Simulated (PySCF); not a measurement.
# BGeH5O2S: core binding energies at several levels of theory

Aim: compute the core binding energies of BGeH5O2S (`O[B](O)[GeH2][SH]`) at several levels, and see how far they spread and what each costs.

Programs: PySCF 2.14.0, with density-fitted response routines of our own. Each step states its level of theory. These are calculated values for one molecule in the gas phase, unless marked as measured. Atoms are numbered from 0 throughout.

## 1. The starting structure

10 atoms, charge 0, multiplicity 1; geometry from: GFN2-xTB. The atoms were then displaced at random by about 0.01 Å, so the start is not that level's minimum.

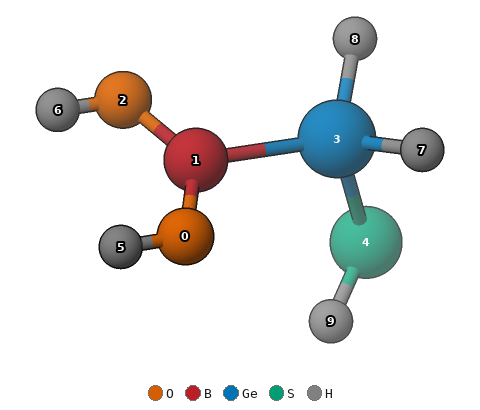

The starting geometry (oxygen orange, boron red, germanium blue, sulfur teal, hydrogen grey), atoms numbered.

## 2. Geometry optimisation at PBE0-D3(BJ)/def2-SVP

Job settings and geometry (Å):

```
{"job": {"xc": "PBE0", "basis": "def2-SVP", "d3": "d3bj", "grid": 1, "shake": 0.01, "kind": "geom"}, "charge": 0, "multiplicity": 1}
O     -0.838070    -1.029230     1.212390
B     -0.839180    -0.203340     0.131580
O     -1.777330    -0.144060    -0.842940
Ge     0.812000     1.023840    -0.073800
S      2.492380    -0.069600    -0.990180
H     -1.603120    -1.596780     1.336220
H     -2.514260    -0.721640    -0.801390
H      1.346190     1.656410     1.190260
H      0.620020     2.199430    -0.983530
H      2.351790    -1.135960    -0.199660
```

Launch:

```console
$ OMP_NUM_THREADS=1 python probes_run.py task.json out
```

The driver reads the jobs from task.json and runs them one after another.

Standard output:

```text
step   0  E = -2652.51051629  max force = 0.022589
step   1  E = -2652.51430497  max force = 0.007667
step   2  E = -2652.51460990  max force = 0.001737
step   3  E = -2652.51463468  max force = 0.001749
step   4  E = -2652.51466772  max force = 0.001590
step   5  E = -2652.51469580  max force = 0.001036
step   6  E = -2652.51472944  max force = 0.000766
step   7  E = -2652.51482039  max force = 0.001373
step   8  E = -2652.51488583  max force = 0.001477
step   9  E = -2652.51495029  max force = 0.001197
step  10  E = -2652.51501987  max force = 0.000620
step  11  E = -2652.51508062  max force = 0.000815
step  12  E = -2652.51511398  max force = 0.000582
step  13  E = -2652.51515151  max force = 0.000537
step  14  E = -2652.51517022  max force = 0.000562
step  15  E = -2652.51518571  max force = 0.000349
step  16  E = -2652.51518831  max force = 0.000194
optimisation converged
```

It took 98 s on 1 thread of Arm Neoverse V2, shared host; peak memory 0.49 GiB.

The steps of the relaxation:

| step | energy from step 0 (eV) | largest force component (eV/Å) |
| --- | --- | --- |
| 0 | 0.0000 | 1.1616 |
| 1 | -0.1031 | 0.3943 |
| 2 | -0.1114 | 0.0893 |
| 3 | -0.1121 | 0.0899 |
| 4 | -0.1130 | 0.0818 |
| 5 | -0.1137 | 0.0533 |
| 6 | -0.1146 | 0.0394 |
| 7 | -0.1171 | 0.0706 |
| 8 | -0.1189 | 0.0760 |
| 9 | -0.1207 | 0.0616 |
| 10 | -0.1225 | 0.0319 |
| 11 | -0.1242 | 0.0419 |
| 12 | -0.1251 | 0.0299 |
| 13 | -0.1261 | 0.0276 |
| 14 | -0.1266 | 0.0289 |
| 15 | -0.1271 | 0.0179 |
| 16 | -0.1271 | 0.0100 |

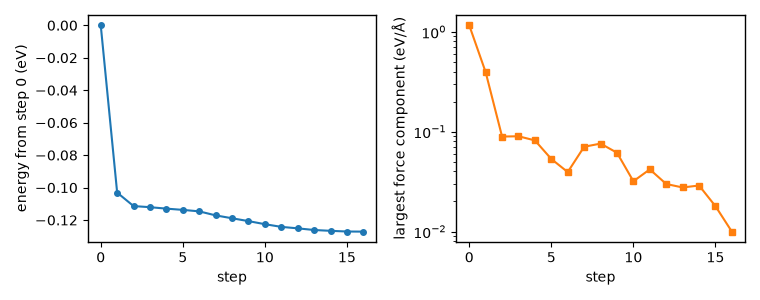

Energy and largest force along the relaxation.

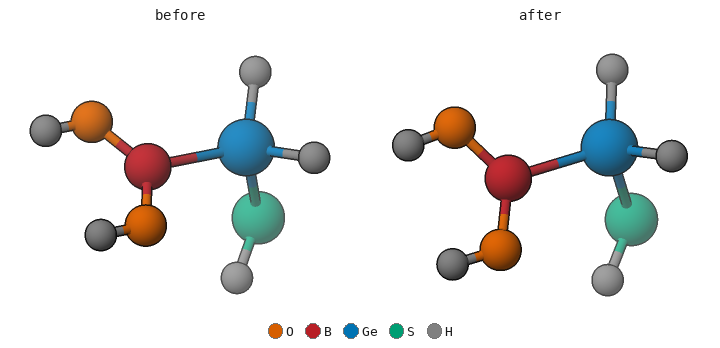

The geometry before (left) and after (right).

Close pairs (by a distance rule), those that changed most:

| bond | before (Å) | after (Å) | change (Å) |
| --- | --- | --- | --- |
| Ge3–S4 | 2.204 | 2.248 | +0.044 |
| Ge3–H8 | 1.499 | 1.538 | +0.040 |
| Ge3–H7 | 1.511 | 1.545 | +0.034 |
| O2–H6 | 0.937 | 0.965 | +0.028 |
| S4–H9 | 1.335 | 1.351 | +0.016 |
| B1–Ge3 | 2.067 | 2.072 | +0.005 |
| O0–H5 | 0.961 | 0.965 | +0.004 |
| B1–O2 | 1.354 | 1.356 | +0.002 |

The next job starts from the end point, and lists it.

| at the end point | value |
| --- | --- |
| point group (found at 0.08 Å tolerance) | C1 |
| rotational constants (GHz, main isotopes) | 3.785, 1.506, 1.242 |
| dipole moment (D) | 5.03 |

## 3. Core holes by ΔSCF: SCAN, X2C

Job settings and geometry (Å):

```
{"job": {"kind": "xps"}, "charge": 0, "multiplicity": 1}
O     -0.486520    -1.387994     0.786711
B     -0.785777    -0.265609     0.080125
O     -1.945454    -0.055952    -0.590654
Ge     0.695337     1.181268    -0.003550
S      2.519663     0.167179    -0.838020
H     -1.159657    -2.079175     0.779044
H     -2.586635    -0.776224    -0.545503
H      1.034148     1.801564     1.370524
H      0.411946     2.324663    -0.992927
H      2.354543    -0.931187    -0.068332
```

With the program's defaults for keys left out, this is: delta-SCF UKS SCAN, pcX-2 on the ionised atom, pcseg-1 elsewhere, spin-free X2C.

Standard output:

```text
ground state, core basis on atom 0 (O), 143 functions
  cycle   1  E = -2671.44363662  |g| = 9.41e-01
  cycle   2  E = -2671.14725557  |g| = 1.57e+00
  cycle   3  E = -2671.60307694  |g| = 1.25e-01
  cycle   4  E = -2671.60566407  |g| = 6.38e-02
  cycle   5  E = -2671.60636520  |g| = 2.47e-02
  cycle   6  E = -2671.60647254  |g| = 5.56e-03
  cycle   7  E = -2671.60648181  |g| = 2.03e-03
  cycle   8  E = -2671.60648097  |g| = 4.12e-04
  E(ground) = -2671.75765026 Eh
hole in O 1s of atom 0
  cycle   1  E = -2650.96354217  |g| = 2.22e+00
  cycle   2  E = -2648.60899270  |g| = 2.61e+00
  cycle   3  E = -2651.32478913  |g| = 8.38e-01
  cycle   4  E = -2651.65623551  |g| = 4.56e-01
  cycle   5  E = -2651.75651694  |g| = 1.68e-01
  cycle   6  E = -2651.76905121  |g| = 6.77e-02
  cycle   7  E = -2651.77110357  |g| = 2.42e-02
  cycle   8  E = -2651.77141998  |g| = 7.74e-03
  cycle   9  E = -2651.77145400  |g| = 1.41e-03
  cycle  10  E = -2651.77145412  |g| = 6.25e-04
  cycle  11  E = -2651.77145419  |g| = 1.87e-04
  E(ion) = -2651.92403169 Eh   <S^2> = 0.7615   hole on atom = 1.000   binding energy = 539.700 eV
ground state, core basis on atom 1 (B), 143 functions
  cycle   1  E = -2671.57460003  |g| = 8.35e-02
  cycle   2  E = -2671.57259712  |g| = 1.25e-01
  cycle   3  E = -2671.57552859  |g| = 1.76e-02
  cycle   4  E = -2671.57555944  |g| = 1.28e-02
  cycle   5  E = -2671.57559178  |g| = 1.77e-03
  cycle   6  E = -2671.57559348  |g| = 3.18e-04
  E(ground) = -2671.73033970 Eh
hole in B 1s of atom 1
  cycle   1  E = -2663.90677961  |g| = 1.18e+00
  cycle   2  E = -2661.56213621  |g| = 2.08e+00
  cycle   3  E = -2664.06311217  |g| = 5.75e-01
  cycle   4  E = -2664.25620979  |g| = 3.06e-01
  cycle   5  E = -2664.30462086  |g| = 1.33e-01
  cycle   6  E = -2664.31381196  |g| = 5.34e-02
  cycle   7  E = -2664.31472506  |g| = 2.75e-02
  cycle   8  E = -2664.31507008  |g| = 9.89e-03
  cycle   9  E = -2664.31511034  |g| = 2.67e-03
  cycle  10  E = -2664.31511433  |g| = 1.29e-03
  cycle  11  E = -2664.31511834  |g| = 6.12e-04
  cycle  12  E = -2664.31511740  |g| = 2.08e-04
  E(ion) = -2664.46982773 Eh   <S^2> = 0.7862   hole on atom = 1.000   binding energy = 197.569 eV
ground state, core basis on atom 4 (S), 154 functions
  cycle   1  E = -2671.72263602  |g| = 4.05e-01
  cycle   2  E = -2671.72256747  |g| = 3.75e-02
  cycle   3  E = -2671.72204882  |g| = 5.38e-02
  cycle   4  E = -2671.72298201  |g| = 6.16e-03
  cycle   5  E = -2671.72298548  |g| = 2.43e-03
  cycle   6  E = -2671.72298435  |g| = 5.81e-04
  cycle   7  E = -2671.72298337  |g| = 1.30e-04
  E(ground) = -2671.86218598 Eh
hole in S 1s of atom 4
  cycle   1  E = -2579.50200165  |g| = 5.08e+00
  cycle   2  E = -2578.02855839  |g| = 2.59e+00
  cycle   3  E = -2569.35561206  |g| = 3.09e+00
  cycle   4  E = -2580.65949320  |g| = 3.84e-01
  cycle   5  E = -2580.61199232  |g| = 4.89e-01
  cycle   6  E = -2580.71978536  |g| = 5.70e-02
  cycle   7  E = -2580.72079132  |g| = 3.65e-02
  cycle   8  E = -2580.72124579  |g| = 1.55e-02
  cycle   9  E = -2580.72133207  |g| = 4.06e-03
  cycle  10  E = -2580.72134037  |g| = 9.03e-04
  cycle  11  E = -2580.72134324  |g| = 1.86e-04
  E(ion) = -2580.85252798 Eh   <S^2> = 0.7514   hole on atom = 1.000   binding energy = 2476.499 eV
hole in S 2p of atom 4
  cycle   1  E = -2665.06163546  |g| = 1.52e+00
  cycle   2  E = -2664.94646857  |g| = 1.27e+00
  cycle   3  E = -2665.45439546  |g| = 2.91e-01
  cycle   4  E = -2665.49908628  |g| = 1.23e-01
  cycle   5  E = -2665.50523200  |g| = 5.52e-02
  cycle   6  E = -2665.50627263  |g| = 2.36e-02
  cycle   7  E = -2665.50647185  |g| = 9.12e-03
  cycle   8  E = -2665.50650525  |g| = 3.01e-03
  cycle   9  E = -2665.50651185  |g| = 1.01e-03
  cycle  10  E = -2665.50651036  |g| = 3.50e-04
  E(ion) = -2665.65313477 Eh   <S^2> = 0.7530   hole on atom = 1.001   binding energy = 168.957 eV
  2p3/2 = 168.717 eV   2p1/2 = 169.964 eV
```

It took 22 s on 1 thread of Arm Neoverse V2, shared host; peak memory 0.47 GiB.

Binding energies by hole, beside the orbital energy of the ground state; the difference holds orbital relaxation and, for a density functional, its self-interaction error:

| hole | stands for | environment | ΔSCF (eV; 2p as the shell's mean) | −ε (eV) | ⟨S²⟩ |
| --- | --- | --- | --- | --- | --- |
| O1s on O0 | O0, O2 | oxygen bonded to B, H | 539.70 | 517.7 | 0.761 |
| B1s on B1 | B1 | boron bonded to Ge, 2 O | 197.57 | 181.7 | 0.786 |
| S1s on S4 | S4 | sulfur bonded to Ge, H | 2476.50 | 2414.5 | 0.751 |
| S2p on S4 | S4 | sulfur bonded to Ge, H | 169.13 | 157.6 | 0.753 |

Each hole run stands for the others of its class of like atoms.

With the spin-orbit splitting: S4 2p3/2 168.72, 2p1/2 169.96 eV. The table gives each 2p level as the mean over the whole 2p shell (two parts 2p3/2, one part 2p1/2), which differs a little from the single hole in the log.

## 4. Core-electron binding energies: B3LYP, X2C

Settings changed since step 3:

```diff
@@ -1,2 +1,2 @@
-{"job": {"kind": "xps"}, "charge": 0, "multiplicity": 1}
+{"job": {"kind": "xps", "xc": "B3LYP"}, "charge": 0, "multiplicity": 1}
 O     -0.486520    -1.387994     0.786711
```

Method: delta-SCF UKS B3LYP, pcX-2 on the ionised atom, pcseg-1 elsewhere, spin-free X2C.

Standard output:

```text
ground state, core basis on atom 0 (O), 143 functions
  cycle   1  E = -2671.60770352  |g| = 9.24e-01
  cycle   2  E = -2671.40040174  |g| = 1.41e+00
  cycle   3  E = -2671.76490105  |g| = 8.18e-02
  cycle   4  E = -2671.76607061  |g| = 3.92e-02
  cycle   5  E = -2671.76636681  |g| = 1.62e-02
  cycle   6  E = -2671.76641623  |g| = 3.24e-03
  cycle   7  E = -2671.76641760  |g| = 6.40e-04
  cycle   8  E = -2671.76641803  |g| = 2.81e-04
  E(ground) = -2671.76993702 Eh
hole in O 1s of atom 0
  cycle   1  E = -2651.13732502  |g| = 2.23e+00
  cycle   2  E = -2649.05165177  |g| = 2.55e+00
  cycle   3  E = -2651.60095884  |g| = 7.29e-01
  cycle   4  E = -2651.88115581  |g| = 3.31e-01
  cycle   5  E = -2651.93150458  |g| = 1.35e-01
  cycle   6  E = -2651.93838402  |g| = 5.65e-02
  cycle   7  E = -2651.93985111  |g| = 1.29e-02
  cycle   8  E = -2651.93994092  |g| = 3.49e-03
  cycle   9  E = -2651.93994766  |g| = 5.76e-04
  cycle  10  E = -2651.93994902  |g| = 2.29e-04
  E(ion) = -2651.94354823 Eh   <S^2> = 0.7566   hole on atom = 1.000   binding energy = 539.504 eV
ground state, core basis on atom 1 (B), 143 functions
  cycle   1  E = -2671.73797296  |g| = 4.54e-02
  cycle   2  E = -2671.73770776  |g| = 5.11e-02
  cycle   3  E = -2671.73816785  |g| = 1.27e-02
  cycle   4  E = -2671.73819034  |g| = 4.99e-03
  cycle   5  E = -2671.73819797  |g| = 7.84e-04
  cycle   6  E = -2671.73819726  |g| = 1.28e-04
  E(ground) = -2671.74158579 Eh
hole in B 1s of atom 1
  cycle   1  E = -2664.05204510  |g| = 1.18e+00
  cycle   2  E = -2661.93060910  |g| = 1.99e+00
  cycle   3  E = -2664.24745573  |g| = 5.40e-01
  cycle   4  E = -2664.44429757  |g| = 2.02e-01
  cycle   5  E = -2664.46144661  |g| = 1.05e-01
  cycle   6  E = -2664.46587871  |g| = 3.86e-02
  cycle   7  E = -2664.46642435  |g| = 1.35e-02
  cycle   8  E = -2664.46650314  |g| = 5.15e-03
  cycle   9  E = -2664.46651443  |g| = 1.23e-03
  cycle  10  E = -2664.46651774  |g| = 5.74e-04
  cycle  11  E = -2664.46651728  |g| = 1.94e-04
  E(ion) = -2664.46993081 Eh   <S^2> = 0.7617   hole on atom = 1.000   binding energy = 197.872 eV
ground state, core basis on atom 4 (S), 154 functions
  cycle   1  E = -2671.87159016  |g| = 2.24e-01
  cycle   2  E = -2671.87170952  |g| = 3.80e-02
  cycle   3  E = -2671.87174001  |g| = 2.38e-02
  cycle   4  E = -2671.87184079  |g| = 6.71e-03
  cycle   5  E = -2671.87184876  |g| = 1.59e-03
  cycle   6  E = -2671.87184881  |g| = 2.43e-04
  E(ground) = -2671.87524520 Eh
hole in S 1s of atom 4
  cycle   1  E = -2579.73309928  |g| = 5.14e+00
  cycle   2  E = -2580.18242303  |g| = 2.11e+00
  cycle   3  E = -2580.69684711  |g| = 7.11e-01
  cycle   4  E = -2580.91090046  |g| = 2.30e-01
  cycle   5  E = -2580.93989217  |g| = 4.16e-02
  cycle   6  E = -2580.94056603  |g| = 1.78e-02
  cycle   7  E = -2580.94066060  |g| = 8.82e-03
  cycle   8  E = -2580.94069143  |g| = 7.73e-04
  cycle   9  E = -2580.94069102  |g| = 4.26e-04
  E(ion) = -2580.94398132 Eh   <S^2> = 0.7515   hole on atom = 1.000   binding energy = 2474.366 eV
hole in S 2p of atom 4
  cycle   1  E = -2665.23965711  |g| = 1.52e+00
  cycle   2  E = -2665.26655832  |g| = 1.17e+00
  cycle   3  E = -2665.65707159  |g| = 1.60e-01
  cycle   4  E = -2665.67000259  |g| = 7.37e-02
  cycle   5  E = -2665.67280790  |g| = 2.18e-02
  cycle   6  E = -2665.67299042  |g| = 6.87e-03
  cycle   7  E = -2665.67300925  |g| = 9.89e-04
  cycle   8  E = -2665.67301066  |g| = 4.58e-04
  E(ion) = -2665.67627201 Eh   <S^2> = 0.7518   hole on atom = 1.001   binding energy = 168.683 eV
  2p3/2 = 168.391 eV   2p1/2 = 169.621 eV
```

Wall time 34 s (1 thread of Arm Neoverse V2, shared host); peak memory 0.65 GiB.

The holes in one table. −ε is the ground-state orbital energy:

| hole | stands for | environment | ΔSCF (eV; 2p as the shell's mean) | −ε (eV) | ⟨S²⟩ |
| --- | --- | --- | --- | --- | --- |
| O1s on O0 | O0, O2 | oxygen bonded to B, H | 539.50 | 521.9 | 0.757 |
| B1s on B1 | B1 | boron bonded to Ge, 2 O | 197.87 | 185.4 | 0.762 |
| S1s on S4 | S4 | sulfur bonded to Ge, H | 2474.37 | 2424.6 | 0.752 |
| S2p on S4 | S4 | sulfur bonded to Ge, H | 168.80 | 159.8 | 0.752 |

Each hole run stands for the others of its class of like atoms.

With the spin-orbit splitting: S4 2p3/2 168.39, 2p1/2 169.62 eV. The table gives each 2p level as the mean over the whole 2p shell (two parts 2p3/2, one part 2p1/2), which differs a little from the single hole in the log.

## 5. Core-electron binding energies: PBE0, X2C

Settings changed since step 4:

```diff
@@ -1,2 +1,2 @@
-{"job": {"kind": "xps", "xc": "B3LYP"}, "charge": 0, "multiplicity": 1}
+{"job": {"kind": "xps", "xc": "PBE0"}, "charge": 0, "multiplicity": 1}
 O     -0.486520    -1.387994     0.786711
```

Level: delta-SCF UKS PBE0, pcX-2 on the ionised atom, pcseg-1 elsewhere, spin-free X2C.

Standard output:

```text
ground state, core basis on atom 0 (O), 143 functions
  cycle   1  E = -2670.95528244  |g| = 8.40e-01
  cycle   2  E = -2670.83642114  |g| = 1.18e+00
  cycle   3  E = -2671.08815101  |g| = 6.89e-02
  cycle   4  E = -2671.08903278  |g| = 2.82e-02
  cycle   5  E = -2671.08918854  |g| = 1.25e-02
  cycle   6  E = -2671.08921934  |g| = 2.53e-03
  cycle   7  E = -2671.08922092  |g| = 4.75e-04
  E(ground) = -2671.09200124 Eh
hole in O 1s of atom 0
  cycle   1  E = -2650.47599043  |g| = 2.23e+00
  cycle   2  E = -2648.54204799  |g| = 2.44e+00
  cycle   3  E = -2650.96371712  |g| = 7.08e-01
  cycle   4  E = -2651.24107149  |g| = 2.76e-01
  cycle   5  E = -2651.27417313  |g| = 1.23e-01
  cycle   6  E = -2651.28022876  |g| = 4.75e-02
  cycle   7  E = -2651.28124131  |g| = 1.11e-02
  cycle   8  E = -2651.28130570  |g| = 2.96e-03
  cycle   9  E = -2651.28131217  |g| = 5.93e-04
  cycle  10  E = -2651.28131371  |g| = 2.12e-04
  E(ion) = -2651.28415854 Eh   <S^2> = 0.7577   hole on atom = 1.000   binding energy = 538.999 eV
ground state, core basis on atom 1 (B), 143 functions
  cycle   1  E = -2671.06060236  |g| = 6.08e-02
  cycle   2  E = -2671.06023010  |g| = 6.20e-02
  cycle   3  E = -2671.06088740  |g| = 1.68e-02
  cycle   4  E = -2671.06093497  |g| = 5.28e-03
  cycle   5  E = -2671.06093859  |g| = 5.52e-04
  cycle   6  E = -2671.06093722  |g| = 8.81e-05
  E(ground) = -2671.06361530 Eh
hole in B 1s of atom 1
  cycle   1  E = -2663.40017918  |g| = 1.18e+00
  cycle   2  E = -2661.44605468  |g| = 1.88e+00
  cycle   3  E = -2663.59434148  |g| = 5.40e-01
  cycle   4  E = -2663.79612627  |g| = 1.76e-01
  cycle   5  E = -2663.80837985  |g| = 9.67e-02
  cycle   6  E = -2663.81228970  |g| = 3.40e-02
  cycle   7  E = -2663.81270423  |g| = 1.26e-02
  cycle   8  E = -2663.81277207  |g| = 4.92e-03
  cycle   9  E = -2663.81278424  |g| = 1.25e-03
  cycle  10  E = -2663.81278605  |g| = 6.66e-04
  cycle  11  E = -2663.81278710  |g| = 2.52e-04
  E(ion) = -2663.81546374 Eh   <S^2> = 0.7675   hole on atom = 1.000   binding energy = 197.232 eV
ground state, core basis on atom 4 (S), 154 functions
  cycle   1  E = -2671.19466914  |g| = 2.77e-01
  cycle   2  E = -2671.19476962  |g| = 2.89e-02
  cycle   3  E = -2671.19477978  |g| = 2.05e-02
  cycle   4  E = -2671.19485092  |g| = 5.76e-03
  cycle   5  E = -2671.19485800  |g| = 1.02e-03
  cycle   6  E = -2671.19485698  |g| = 1.86e-04
  E(ground) = -2671.19765479 Eh
hole in S 1s of atom 4
  cycle   1  E = -2579.07886579  |g| = 5.13e+00
  cycle   2  E = -2579.64381427  |g| = 1.98e+00
  cycle   3  E = -2580.11890650  |g| = 5.98e-01
  cycle   4  E = -2580.26734357  |g| = 1.87e-01
  cycle   5  E = -2580.28646896  |g| = 3.25e-02
  cycle   6  E = -2580.28687645  |g| = 1.34e-02
  cycle   7  E = -2580.28693049  |g| = 6.34e-03
  cycle   8  E = -2580.28694672  |g| = 4.29e-04
  E(ion) = -2580.28965009 Eh   <S^2> = 0.7516   hole on atom = 1.000   binding energy = 2473.733 eV
hole in S 2p of atom 4
  cycle   1  E = -2664.56930637  |g| = 1.51e+00
  cycle   2  E = -2664.66255593  |g| = 1.08e+00
  cycle   3  E = -2664.99121041  |g| = 1.36e-01
  cycle   4  E = -2665.00060903  |g| = 6.20e-02
  cycle   5  E = -2665.00258908  |g| = 1.76e-02
  cycle   6  E = -2665.00270975  |g| = 5.55e-03
  cycle   7  E = -2665.00272107  |g| = 8.43e-04
  cycle   8  E = -2665.00272212  |g| = 2.69e-04
  E(ion) = -2665.00539466 Eh   <S^2> = 0.7521   hole on atom = 1.001   binding energy = 168.500 eV
  2p3/2 = 168.205 eV   2p1/2 = 169.431 eV
```

It took 33 s on 1 thread of Arm Neoverse V2, shared host; peak memory 0.65 GiB.

Binding energies by hole, beside the orbital energy of the ground state; the difference holds orbital relaxation and, for a density functional, its self-interaction error:

| hole | stands for | environment | ΔSCF (eV; 2p as the shell's mean) | −ε (eV) | ⟨S²⟩ |
| --- | --- | --- | --- | --- | --- |
| O1s on O0 | O0, O2 | oxygen bonded to B, H | 539.00 | 524.1 | 0.758 |
| B1s on B1 | B1 | boron bonded to Ge, 2 O | 197.23 | 186.4 | 0.768 |
| S1s on S4 | S4 | sulfur bonded to Ge, H | 2473.73 | 2429.3 | 0.752 |
| S2p on S4 | S4 | sulfur bonded to Ge, H | 168.61 | 161.0 | 0.752 |

Each hole run stands for the others of its class of like atoms.

With the spin-orbit splitting: S4 2p3/2 168.21, 2p1/2 169.43 eV. The table gives each 2p level as the mean over the whole 2p shell (two parts 2p3/2, one part 2p1/2), which differs a little from the single hole in the log.

(Continued in part 2 of 3.)
